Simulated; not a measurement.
## The puckered SnTe bilayer (AB) under a gate

Wanted: Fermi level and gate voltage of the puckered SnTe bilayer (AB) as it is charged.

Program: an electronic-structure code. Level of theory: plane-wave DFT, PBE-D3(BJ), built-in PAW. Results are calculated unless marked as measured.

## 1. The starting structure

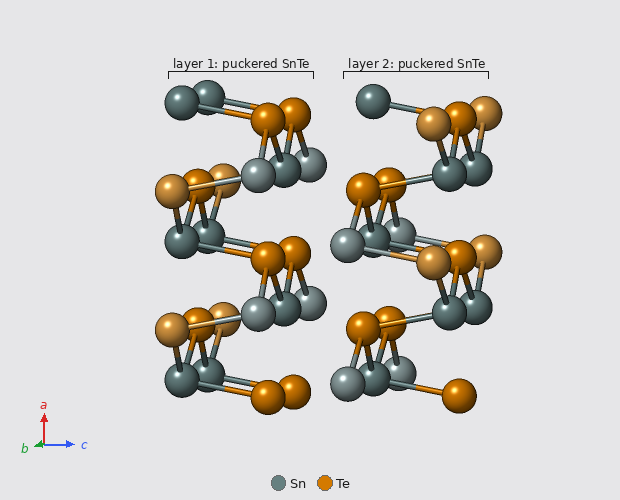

Start, viewed from the side, with the c axis across the page; tin teal, tellurium orange. 2×1×1 cells are drawn. Some periodic images of atoms are drawn too.

The cell holds 8 atoms: 4 Sn and 4 Te. Its edges and angles: a = 4.570 Å, b = 4.550 Å, c = 48.962 Å, α = 90.0°, β = 90.0°, γ = 90.0°. Regions: layer 1: puckered SnTe, 4 atoms (2 Sn and 2 Te); layer 2: puckered SnTe, 4 atoms (2 Sn and 2 Te). Vacuum lies along c.

## 2. Relaxation

The starting cell is a guess, so the in-plane lattice and the atoms are relaxed first, with the slab cut off from its images along the normal.

File input.yaml:

```yaml
crystal:
  lattice:
    - [4.57, 0.0, 0.0]
    - [0.0, 4.55, 0.0]
    - [0.0, 0.0, 48.9616000003]
  atoms:
    - { symbol: Sn, position: [0.06, 0.0, 0.4084833829] }
    - { symbol: Te, position: [0.44, 0.5, 0.4105257998] }
    - { symbol: Te, position: [0.94, 0.0, 0.4673213294] }
    - { symbol: Sn, position: [0.56, 0.5, 0.4693637463] }
    - { symbol: Sn, position: [0.06, 0.5, 0.5306362537] }
    - { symbol: Te, position: [0.44, 0.0, 0.5326786706] }
    - { symbol: Te, position: [0.94, 0.5, 0.5894742002] }
    - { symbol: Sn, position: [0.56, 0.0, 0.5915166171] }
  periodic: [true, true, false]
kpoints:
  mp_grid: { grid: [8, 8, 1] }
hamiltonian:
  xc: pbe
  dispersion: d3bj
scf:
  occupations: { method: fermi_dirac, width: 0.05 }
  convergence: { dr2_threshold: 1.0e-09 }
relax:
  f_tol: 0.004
  max_steps: 90
  cell: {}
output:
  write_potential: true
  write_density: true
  volumetric_format: npy
```

Command:

```sh
dft run input.yaml --threads 4 --pin off --max-ram 16384MiB --backend cpu --events-out ev --progress --plain --runs-dir out
```

Numbers of over 12 decimals in the logs are rounded to 6 here.

The log of the run:

```text
Warning: relax.cell: scf.convergence.dr2_threshold = 1e-9 eV is looser than the 2.225051285e-10 eV advised for a relaxation that steers and ends on the stress (1e-10 eV for each atom of the cell: 8, times the square of relax.cell.stress_2d_tol = 0.05 N/m over 19.0 Å (the atoms' height at the walk's start and 5 Å past either face), 2.637e-2 GPa, over a crystal's default 0.05). What an SCF threshold leaves in a stress goes as its square root, and in the free energy as the threshold itself, and one threshold admits the most on a small cell: [figures from the program's tests cut] Set scf.convergence.dr2_threshold to 2.225051285e-10 eV or tighter. [rest of the remark cut]
Engine: dft, aarch64-unknown-linux-gnu
Pseudopotentials: kind: paw
Pseudopotential: Sn, paw, valence charge 14, recommended cutoff 420 eV (normal), Sn.paw
Pseudopotential: Te, paw, valence charge 16, recommended cutoff 420 eV (normal), Te.paw
Functional definition: PBE
  parameter kappa = 0.804
  parameter beta = 0.066725
  exchange = pbe_x(kappa = kappa, mu = beta*pi^2/3)
  correlation = pbe_c(beta = beta)
Crystal: 8 atoms, lattice volume = 1018.083 Å³
Basis set: ecut = 420 eV, 19891 PW (Γ), exchange–correlation on 64×64×720 points (8 copies of the dense FFT grid, shifted against one another)
Bands: 72, of which v1, the nominal top of the filled ones, is band 60 counted from 1 (59 counted from 0)
Symmetry: 4 space group operations
Space group: Pmc21 (ITA 26), of the structure as read, at distance tolerance 1.0e-4 Å
k-points: 25 of 64 (time reversal used)
Non-local potential: Sn, projectors of the file, l = 0: 2, l = 1: 2, l = 2: 2, l = 3: 2
Non-local potential: Te, projectors of the file, l = 0: 2, l = 1: 2, l = 2: 2, l = 3: 2
PAW form: soft (Blöchl's): semilocal exchange-correlation on the pseudo side does not see the compensation charge
PAW one-centre angular grid: Sn, 590 points (default); XC on 64 Gauss nodes
PAW one-centre angular grid: Te, 590 points (default); XC on 64 Gauss nodes
Initial density: superposition of atomic densities (neutral atoms: chi_scale 0, normalization atom), corrected by the library's trained network
Initial wavefunctions: pseudopotential atomic-orbital guess
Functional: x = pbe(κ = 0.804, μ = 0.219515), c = pbe(β = 0.066725)
SCF iter   1: F=—  HF=-52020.634451 eV  |F-HF|=—  |Δ(HF+E_count)|=         —  Δρ=8.84e-4  dr2=3.93e-2  ethr=1.77e-3  ⟨swp⟩=15.5  Hψ=10873  notcnv=0  defer=18
preconditioner: auto → Resta (q_TF=auto, 1.910 Å⁻¹)  ε∞=1.9  [insulator: Δε(μ)=1.112 eV  Ē_g=7.895 eV  σ=0.050 eV  W_gap=1.00  n_scr=112 (ndim 8)  ℏωp=7.4 eV  f_vac=0.730  D(μ)=0.00/eV (n_scr^D=0)  ε∞_Penn≈1.9  vacuum switching on, ρ_ref=4.5e-3 e/Å³]
SCF iter   2: F=—  HF=-52020.640340 eV  |F-HF|=—  |Δ(HF+E_count)|=   5.89e-3  Δρ=7.04e-4  dr2=8.37e-2  ethr=3.28e-5  ⟨swp⟩=5.0  Hψ=4868  notcnv=0  defer=102
SCF iter   3: F=—  HF=-52020.632331 eV  |F-HF|=—  |Δ(HF+E_count)|=   8.01e-3  Δρ=3.34e-4  dr2=4.40e-3  ethr=3.28e-5  ⟨swp⟩=2.9  Hψ=2234  notcnv=0  defer=102
SCF iter   4: F=—  HF=-52020.632408 eV  |F-HF|=—  |Δ(HF+E_count)|=   7.65e-5  Δρ=1.21e-4  dr2=2.05e-4  ethr=3.67e-6  ⟨swp⟩=3.0  Hψ=2305  notcnv=0  defer=102
SCF iter   5: F=—  HF=-52020.632533 eV  |F-HF|=—  |Δ(HF+E_count)|=   1.25e-4  Δρ=4.12e-5  dr2=1.96e-5  ethr=1.71e-7  ⟨swp⟩=3.3  Hψ=3460  notcnv=0  defer=102
SCF iter   6: F=—  HF=-52020.632477 eV  |F-HF|=—  |Δ(HF+E_count)|=   5.54e-5  Δρ=1.24e-5  dr2=2.04e-6  ethr=1.63e-8  ⟨swp⟩=3.2  Hψ=3839  notcnv=0  defer=102
SCF iter   7: F=—  HF=-52020.632533 eV  |F-HF|=—  |Δ(HF+E_count)|=   5.51e-5  Δρ=3.46e-6  dr2=1.66e-7  ethr=1.70e-9  ⟨swp⟩=3.5  Hψ=3855  notcnv=0  defer=102
SCF iter   8: F=—  HF=-52020.632533 eV  |F-HF|=—  |Δ(HF+E_count)|=   1.05e-7  Δρ=1.02e-6  dr2=1.26e-8  ethr=1.38e-10  ⟨swp⟩=3.0  Hψ=3593  notcnv=0  defer=102
SCF iter   9: F=—  HF=-52020.632533 eV  |F-HF|=—  |Δ(HF+E_count)|=   9.47e-9  Δρ=3.38e-7  dr2=2.16e-9  ethr=1.05e-11  ⟨swp⟩=3.1  Hψ=3778  notcnv=0  defer=102
SCF iter  10: F=-52020.632533 eV  HF=-52020.632533 eV  |F-HF|=7.28e-12  |Δ(HF+E_count)|=  8.29e-10  Δρ=8.32e-8  dr2=1.11e-10  ethr=1.00e-12  ⟨swp⟩=11.9  Hψ=12456  notcnv=0
SCF 1 converged in 10 iterations: F = -52020.632533 eV  dr2 = 1.11e-10
  greatest PAW one-centre occupation: 0.998 electrons in one spin orbital (limit 2), on the Te atom at site 5 (counted from 0), in its partial waves of l = 2
relax step   1: F+E_penalty+E_count = -52020.63253262 eV  Δ(F+E_penalty+E_count) = +0.000e0 eV  max|allowed force component| = 9.777e-1 eV/Å  Δτ_max = 0.0000 Å  P = +4.906 N/m  Ω = 1018.083 Å³  fix = [c, alpha, beta]  reactions: c +0.000 N/m  (10 SCF iters, accepted)
Crystal: 8 atoms, lattice volume = 1032.439 Å³
Basis set: ecut = 420 eV, 20179 PW (Γ), exchange–correlation on 64×64×720 points (8 copies of the dense FFT grid, shifted against one another)
Initial density: handed on by an earlier stage of this run
Initial wavefunctions: those handed on with the density
iter 1 solved again at ethr=1.97e-4 eV; its pass at ethr=3.10e-3 eV (dr2=2.36e-1 eV) is discarded
SCF iter   1: F=—  HF=-52021.141632 eV  |F-HF|=—  |Δ(HF+E_count)|=         —  Δρ=3.71e-3  dr2=2.37e-1  ethr=1.97e-4  ⟨swp⟩=4.3  Hψ=11421  notcnv=0
preconditioner: auto → Resta (q_TF=auto, 1.906 Å⁻¹)  ε∞=1.9  [insulator: Δε(μ)=0.676 eV  Ē_g=7.590 eV  σ=0.050 eV  W_gap=1.00  n_scr=112 (ndim 8)  ℏωp=7.3 eV  f_vac=0.728  D(μ)=0.00/eV (n_scr^D=0)  ε∞_Penn≈1.9  vacuum switching on, ρ_ref=4.2e-3 e/Å³]
SCF iter   2: F=—  HF=-52021.091789 eV  |F-HF|=—  |Δ(HF+E_count)|=   4.98e-2  Δρ=1.78e-3  dr2=3.54e-2  ethr=1.97e-4  ⟨swp⟩=4.8  Hψ=3311  notcnv=0
SCF iter   3: F=—  HF=-52021.092957 eV  |F-HF|=—  |Δ(HF+E_count)|=   1.17e-3  Δρ=8.78e-4  dr2=4.29e-2  ethr=2.95e-5  ⟨swp⟩=4.0  Hψ=3410  notcnv=0
SCF iter   4: F=—  HF=-52021.092901 eV  |F-HF|=—  |Δ(HF+E_count)|=   5.68e-5  Δρ=5.23e-4  dr2=3.36e-2  ethr=2.95e-5  ⟨swp⟩=3.4  Hψ=2715  notcnv=0  defer=22
SCF iter   5: F=—  HF=-52021.090505 eV  |F-HF|=—  |Δ(HF+E_count)|=   2.40e-3  Δρ=2.44e-4  dr2=6.17e-3  ethr=2.80e-5  ⟨swp⟩=1.7  Hψ=2094  notcnv=0  defer=24
SCF iter   6: F=—  HF=-52021.090034 eV  |F-HF|=—  |Δ(HF+E_count)|=   4.71e-4  Δρ=5.85e-5  dr2=1.87e-4  ethr=5.14e-6  ⟨swp⟩=2.6  Hψ=2346  notcnv=0  defer=24
SCF iter   7: F=—  HF=-52021.090049 eV  |F-HF|=—  |Δ(HF+E_count)|=   1.48e-5  Δρ=1.88e-5  dr2=5.06e-6  ethr=1.56e-7  ⟨swp⟩=3.3  Hψ=3081  notcnv=0  defer=24
SCF iter   8: F=—  HF=-52021.090064 eV  |F-HF|=—  |Δ(HF+E_count)|=   1.46e-5  Δρ=7.17e-6  dr2=7.02e-7  ethr=4.21e-9  ⟨swp⟩=3.2  Hψ=4014  notcnv=0  defer=20
[...]
Initial wavefunctions: pseudopotential atomic-orbital guess (no wavefunctions were taken with the density)
iter 1 solved again at ethr=1.83e-6 eV; its pass at ethr=3.10e-3 eV (dr2=2.20e-3 eV) is discarded
SCF iter   1: F=—  HF=-52021.161590 eV  |F-HF|=—  |Δ(HF+E_count)|=         —  Δρ=8.96e-5  dr2=2.20e-6  ethr=1.83e-6  ⟨swp⟩=6.0  Hψ=17109  notcnv=0
eigensolver tolerance schedule: the retry pair's looser diagonalisation over-reported the residual by 997.24 of it (diagonalisation noise at 1.44 of the residual, at the tolerance the schedule requests for it); recorded, not acted on — ethr = c·dr2/N_el stays at c = 1.0e-1
preconditioner: auto → Resta (q_TF=auto, 1.902 Å⁻¹)  ε∞=1.9  [insulator: Δε(μ)=0.841 eV  Ē_g=7.542 eV  σ=0.050 eV  W_gap=1.00  n_scr=112 (ndim 8)  ℏωp=7.3 eV  f_vac=0.726  D(μ)=0.00/eV (n_scr^D=0)  ε∞_Penn≈1.9  vacuum switching on, ρ_ref=4.1e-3 e/Å³]
SCF iter   2: F=—  HF=-52021.164447 eV  |F-HF|=—  |Δ(HF+E_count)|=   2.86e-3  Δρ=4.49e-5  dr2=5.83e-7  ethr=1.83e-9  ⟨swp⟩=4.1  Hψ=4022  notcnv=0
SCF iter   3: F=—  HF=-52021.165872 eV  |F-HF|=—  |Δ(HF+E_count)|=   1.42e-3  Δρ=5.60e-6  dr2=7.55e-7  ethr=4.86e-10  ⟨swp⟩=4.3  Hψ=4009  notcnv=0
SCF iter   4: F=—  HF=-52021.165900 eV  |F-HF|=—  |Δ(HF+E_count)|=   2.87e-5  Δρ=3.34e-6  dr2=1.87e-7  ethr=4.86e-10  ⟨swp⟩=2.0  Hψ=2031  notcnv=0  defer=1
SCF iter   5: F=—  HF=-52021.165920 eV  |F-HF|=—  |Δ(HF+E_count)|=   1.96e-5  Δρ=1.28e-6  dr2=4.02e-9  ethr=1.56e-10  ⟨swp⟩=2.4  Hψ=2173  notcnv=0  defer=1
iter 6 met the thresholds in force, and the SCF goes on: an eigenvalue changes by 1.17 meV, over its tolerance of 1.07 meV (output.eigenvalues, Limitations)
SCF iter   6: F=-52021.165927 eV  HF=-52021.165926 eV  |F-HF|=6.53e-7  |Δ(HF+E_count)|=   6.12e-6  Δρ=2.92e-7  dr2=3.98e-10  ethr=1.00e-12  ⟨swp⟩=19.8  Hψ=14886  notcnv=0
SCF iter   7: F=-52021.165927 eV  HF=-52021.165927 eV  |F-HF|=2.50e-8  |Δ(HF+E_count)|=   6.28e-7  Δρ=6.48e-8  dr2=6.55e-11  ethr=1.00e-12  ⟨swp⟩=8.4  Hψ=10493  notcnv=0
WARN: dispersion: an atom stands within reach of a switch of its C6 between two reference coordination numbers of its element: through that C6 alone, e_disp changes by 0.025 eV or more while the distances to its neighbours run over a stretch of 0.05 Å that contains this geometry (sites counted from 0 in the run's list of atoms or, in a supercell that it derives, in that cell's: here a list of 8) — site 3 (Sn): coordination number 3.504 (about 3.23 to 3.78 with every neighbour 0.05 Å farther or nearer), switch near 3.419 between the references 3.912 (weight 0.66) and 2.926 (weight 0.34), e_disp changing by some 0.03 eV; [rest of the remark cut]
SCF 12 converged in 7 iterations: F = -52021.165927 eV  dr2 = 6.55e-11
relax step  12: F+E_penalty+E_count = -52021.16592664 eV  Δ(F+E_penalty+E_count) = -1.220e-3 eV  max|allowed force component| = 3.505e-3 eV/Å  Δτ_max = 0.0000 Å  P = -0.011 N/m  Ω = 1046.911 Å³  fix = [c, alpha, beta]  reactions: c +0.000 N/m  stress off target by 1.34e-2 N/m on what of the cell is left free  SCF on the basis re-selected at this cell (its energy is not comparable with the rows above)  (7 SCF iters)
basis re-selected at this cell: Δ(F+E_penalty+E_count) = -1.220e-3 eV, ΔP = -0.005 N/m vs the last step (what re-selecting the basis moved, of the pressure what is left beyond the Pulay correction that the steps carried, after the strain that the cell walked since its last selection, with what the two solves' SCF thresholds leave and, on support functions, any second-order correction that the steps lacked; it is no m [...]
WARN: The input density's exchange-correlation potential varies sharply where the density is thin. Do not read a vacuum level from v_tot or v_xc, or from such a field of the output density. On a cell that repeats whose density bears no net charge and no dipole along the vacuum's axis use v_es (v_loc + v_h of the components); under efield.dipole_correction with no amplitude use v_es + v_field, which holds any external [...]
dispersion: the relaxed geometry stands within reach of a switch of an atom's C6, across which e_disp changes (each atom's share, over what another start of this relaxation can change, by strains that relax.cell.fix and crystal.periodic leave, which move a neighbour at the mean distance by 0.05 Å at the most, and each atom moved with its periodic images by 0.025 Å at the most, and none along a coordinate that relax.c [...]
SCF converged after 7 iterations
an eigenvalue changed by more than its tolerance at an iteration that met the thresholds in force, so the SCF went on 1 time: the last check found none over its tolerance
Free energy (F): -52021.165927 eV
Harris-Foulkes:  -52021.165927 eV  (|F-HF|=2.50e-8)
Internal energy: -52021.165903 eV  (E = F + TS)
E sigma→0 (E₀):  -52021.165915 eV
Entropy (-TS):   -0.000023 eV (-0.003 meV/atom)
Fermi energy:    -3.907649 eV
--- Per-component energies (eV) ---
  E_band       = -3021.794360
  E_kinetic    = 1459.818207
  E_local      = -511698.901175  (includes V_loc(G=0)·N_el)
  E_nonlocal   = -1372.059845
  E_hartree    = 256155.617830
  E_xc         = -2027.374054
  E_vxc        = -798.973865  (∫ρ·V_xc dr)
  E_paw        = -35183.402107  (= ΣΔE_a)
  E_vpaw       = -2922.914378  (= ΣTr[D̂ρ^β])
  E_aug_tail   = -0.000769  (compensation charges beyond the density's cutoff)
  E_ewald      = 240647.731098
  E_disp       = -2.595088  (pairwise vdW)
  E_smearing   = -0.000023  (= −TS)
  E_closure    = -0.000000  (closes the sum)
  Σ components = -52021.165927   (vs F -52021.165927, Δ=0.00e0)
--- Forces (eV/Å), atoms counted from 1 ---
  atom   1  Sn     0.00157189     0.00000000     0.00294275
  atom   2  Te    -0.00202523     0.00000000    -0.00350500
  atom   3  Te     0.00103446     0.00000000    -0.00348634
  atom   4  Sn    -0.00058147     0.00000000     0.00348076
  atom   5  Sn    -0.00058147     0.00000000    -0.00348076
  atom   6  Te     0.00103446     0.00000000     0.00348634
  atom   7  Te    -0.00202523     0.00000000     0.00350500
  atom   8  Sn     0.00157189     0.00000000    -0.00294275
  max |Σ_I F_I| component: 6.74e-7 eV/Å
--- 2D stress c σ (N/m, compression-positive) ---
       -0.013392       0.000000       0.000000
        0.000000      -0.007660       0.000000
        0.000000       0.000000       0.000000
  P = ½ c Tr σ = -0.0105 N/m
--- Band table (eV; the first three rows and the last of 25) ---
  k-point 0: bands = [... 56 lower, -5.9022, -5.7495, -5.0543, -4.9012, -3.3040, -2.0373, -1.6866, -1.6551, ... 8 higher]
  k-point 1: bands = [... 56 lower, -5.7175, -5.6393, -5.0463, -4.8841, -3.3347, -1.9673, -1.7656, -1.4973, ... 8 higher]
  k-point 2: bands = [... 56 lower, -5.4522, -5.3658, -4.9630, -4.8713, -3.3126, -2.7515, -2.5023, -2.3672, ... 8 higher]
  k-point 24: bands = [... 56 lower, -5.9139, -5.9139, -5.9036, -5.9036, -1.8659, -1.8659, -1.7115, -1.7115, ... 8 higher]
  the weakly bound empty levels are not read free of the cell's end (no_gap_told)
--- Relaxed structure (11 steps of the walk, 11 accepted, 1 SCFs on fresh bases) ---
  F+E_penalty+E_count = -52021.16592664 eV   max|allowed force component| = 3.505e-3 eV/Å   (the final SCF, on the basis selected at the relaxed cell)
  cell:  # Å, volume = 1046.9106 Å³
    - [4.739452, 0.0, 0.0]
    - [0.0, 4.511551, 0.0]
    - [0.0, 0.0, 48.9616000003]
  atoms:
    - { symbol: Sn, position: [0.031158, 0, 0.407432] }
    - { symbol: Te, position: [0.469456, 0.500000, 0.406096] }
    - { symbol: Te, position: [0.968742, 0, 0.466901] }
    - { symbol: Sn, position: [0.530644, 0.500000, 0.466007] }
    - { symbol: Sn, position: [0.030644, 0.500000, 0.533993] }
    - { symbol: Te, position: [0.468742, 0, 0.533099] }
    - { symbol: Te, position: [0.969456, 0.500000, 0.593904] }
    - { symbol: Sn, position: [0.531158, 0, 0.592568] }
```

It took 11 min on 4 threads of Arm Neoverse V1, shared host; peak memory 2.5 GiB; 45 min of CPU time.

Step by step:

```tsv
step	energy less that of the first step (eV)	largest force component (eV/Å)	volume (Å³)
1	0.0000	0.9777	1018.08
2	-0.4575	0.3699	1032.44
3	-0.5065	0.0751	1028.06
4	-0.5094	0.0810	1030.44
5	-0.5169	0.0503	1032.54
6	-0.5218	0.0673	1061.47
7	-0.5301	0.0238	1043.53
8	-0.5316	0.0128	1043.43
9	-0.5316	0.0238	1044.62
10	-0.5322	0.0096	1046.59
11	-0.5322	0.0036	1046.91
12*	-0.5334	0.0035	1046.91
```

Relaxation steps marked * repeat the geometry before them on a plane-wave basis chosen anew for their cell, so energy and pressure can jump there.

The run keeps the 4 symmetry operations that it works with, so distortions that break them were not tested.

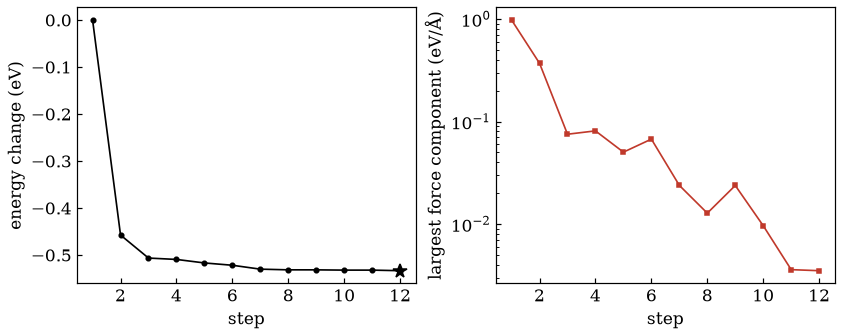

Energy and largest force along the relaxation. Stars mark steps on a basis chosen anew.

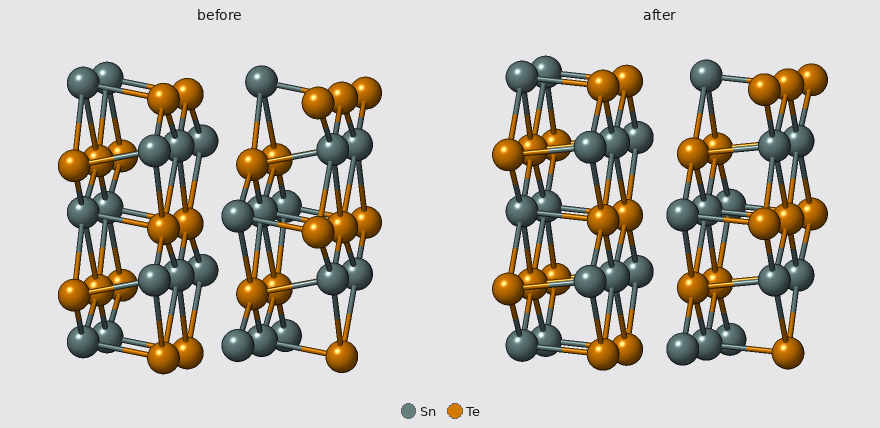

The structure before and after the relaxation, drawn at the same scale.

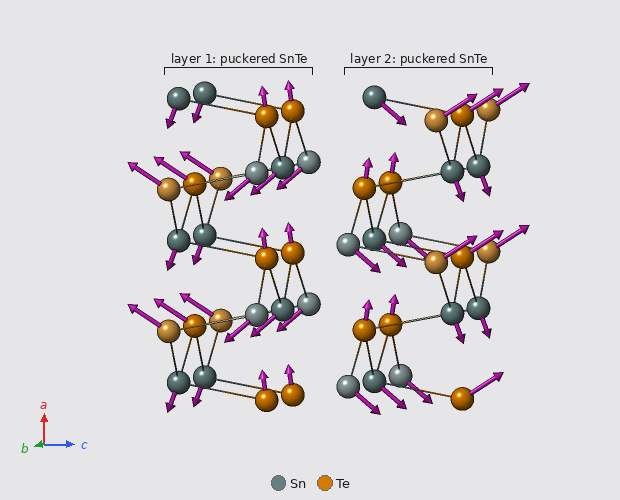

Displacements in the relaxation, exaggerated, measured against the changing cell; the longest in the cell stands for 0.26 Å. 2×1×1 cells are drawn. Some periodic images of atoms are drawn too.

```tsv
cell as run	before	after	change
a (Å)	4.570	4.739	+3.7 %
b (Å)	4.550	4.512	-0.8 %
```

The atoms that moved most (Å, along periodic axes as changes of fractional coordinates times the final cell, across vacuum about the mean position):

```tsv
atom	dx	dy	dz	length
Te2	0.140	0.000	-0.217	0.258
Te7	0.140	0.000	0.217	0.258
Sn5	-0.139	0.000	0.164	0.215
Sn4	-0.139	0.000	-0.164	0.215
Sn8	-0.137	0.000	0.051	0.146
Sn1	-0.137	0.000	-0.051	0.146
Te3	0.136	0.000	-0.021	0.138
Te6	0.136	0.000	0.021	0.138
```

The lattice constant a goes from 4.570 to 4.739 Å.

(Continued in part 2 of 4.)

[Logs are printed without paths, hosts, clocks, repeated set-up lines and the standing remarks that a program may print on its own settings, such as how far it seeks lower states.]

[Hosts, paths, dates, database ids (printed as entryN), source tags and the programs' standing remarks are cut or masked in the printed files.]

[Maps of the electrostatic potential energy from the program leave out the sawtooth potential of an applied field or a dipole correction, so their vacuum need not be flat; planar profiles and work functions include it.]
